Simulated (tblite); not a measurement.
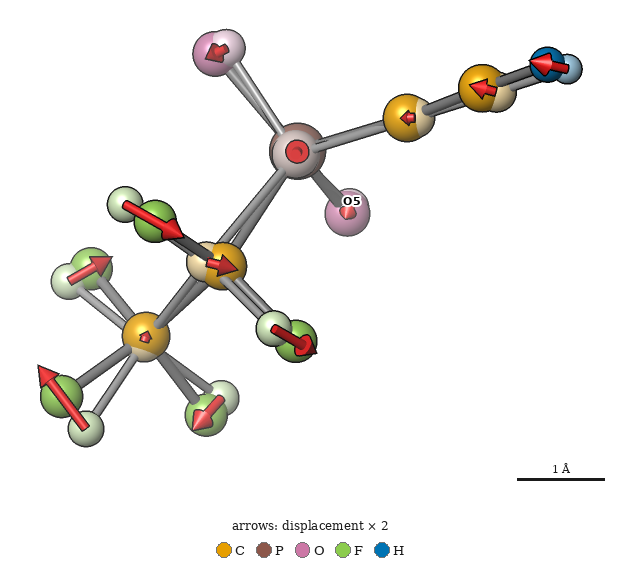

This is a relaxation of C$_{4}$HF$_{5}$O$_{2}$P (charge −1). The starting structure is drawn faded, the final one solid; red arrows show the displacements, magnified 2 times. The two geometries are superimposed by the best rigid fit.

Style: ball-and-stick. Shown from a free direction.

These are results of tblite, GFN2-xTB geometry optimisation, gas phase, not measurements. 

Describe the change and its energy.

Answer. The largest move after the best rigid fit is that of an F atom, 0.47 Å. By element the largest moves are F 0.47 Å, H 0.25 Å, P 0.22 Å, C 0.19 Å, O 0.16 Å. Near-neighbour distances that change, for instance: O–P 1.691 → 1.476 Å, C–P 1.830 → 1.921 Å, C–F 1.401 → 1.329 Å, C–C 1.484 → 1.518 Å. Among the angles between lasting bonds that change: C–P–C 108.4° → 94.1°, O–P–O 109.2° → 122.7°, P–C–C 113.4° → 105.9°. Among other motions, groups turn about C–C by about 25°. Over 78 geometry steps the energy falls by 1.612 eV. Cost: 0.59 s on 1 thread of Arm Neoverse V1, with other jobs on the host.
